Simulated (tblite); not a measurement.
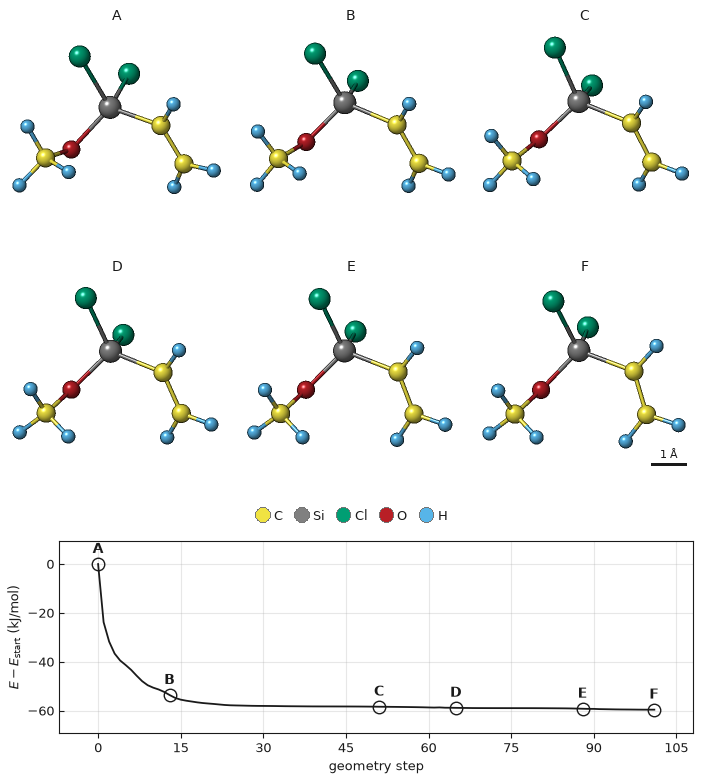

Frames of a relaxation of C3H6Cl2OSi, marked on the history of the run. Style: ball-and-stick. Shown at a tilt.

All numbers below come from GFN2-xTB geometry optimisation, gas phase (tblite 0.8.0). 

> Describe the path.

An H atom moves most after the best rigid fit: 0.79 Å. Largest moves by element: H 0.79 Å, O 0.34 Å, C 0.29 Å, Cl 0.28 Å, Si 0.24 Å. Near-neighbour distances that change, for instance: Cl–Si 2.101 → 2.004 Å, Cl–Si 2.121 → 2.030 Å, O–Si 1.701 → 1.619 Å, C–Si 1.826 → 1.887 Å. Bond angles that change, for instance: Si–O–C 111.3° → 130.2°, Cl–Si–O 112.6° → 101.9°, C–C–H 115.7° → 122.2°. Among other motions, groups turn about C–Si by about 25°. Over 101 geometry steps the energy falls by 59.6 kJ/mol. From step 0 to 13: a Cl atom moves most (0.27 Å), energy −53.6 kJ/mol. From step 13 to 51: a Cl atom moves most (0.25 Å), energy −4.77 kJ/mol. From step 51 to 65: H atoms move most (0.27 Å), energy −0.46 kJ/mol. From step 65 to 88: an H atom moves most (0.23 Å), energy −0.37 kJ/mol. From step 88 to 101: an H atom moves most (0.31 Å), energy −0.38 kJ/mol.

Timing: the GFN2-xTB geometry optimisation behind this (13 atoms in its input) took 1.3 s of wall time on one thread of Arm Neoverse N1, with a peak memory of 0.18 GiB. The host was shared with other jobs.
